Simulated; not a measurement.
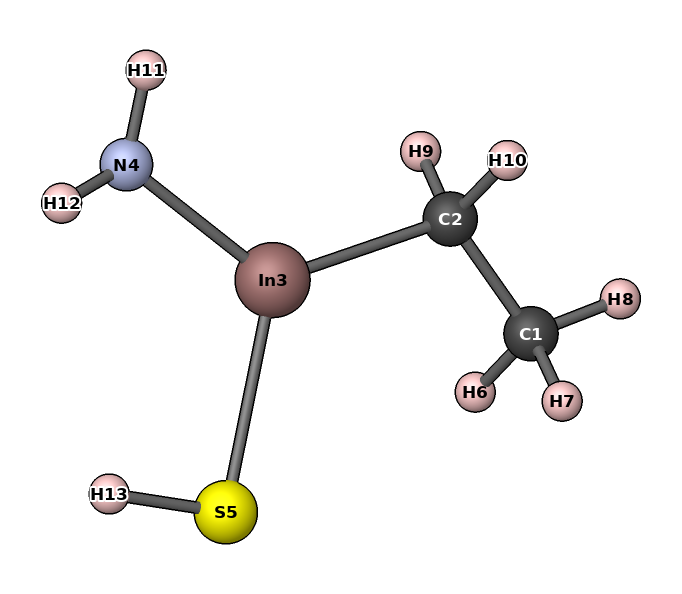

The questions are on Mulliken charges. The geometry was computed by an optimisation with PBE0-D4/def2-TZVP. No frequency run is at hand to confirm it as a minimum. Properties computed with RKS ωB97M-V/def2-TZVPP, core potentials on In.

**Which atom carries the highest charge (most positive or least negative)?**

In3 (0.67 e).

**And the lowest?**

N4 (−0.46 e).

Give the Mulliken charges atom by atom.

| atom | value (e) |
| --- | --- |
| C1 | −0.32 |
| C2 | −0.43 |
| In3 | 0.67 |
| N4 | −0.46 |
| S5 | −0.39 |
| H6 | 0.11 |
| H7 | 0.11 |
| H8 | 0.11 |
| H9 | 0.13 |
| H10 | 0.13 |
| H11 | 0.11 |
| H12 | 0.11 |
| H13 | 0.12 |

Mulliken values depend strongly on the basis set and can even reverse the polarity of a bond.

Cost: the wB97M-V/def2-TZVPP single point behind this (13 atoms in its input) took 7.5 s on one NVIDIA H100 GPU, with 2 threads of AMD EPYC 7R13. The host and GPU were shared with other jobs. The program was a development build.
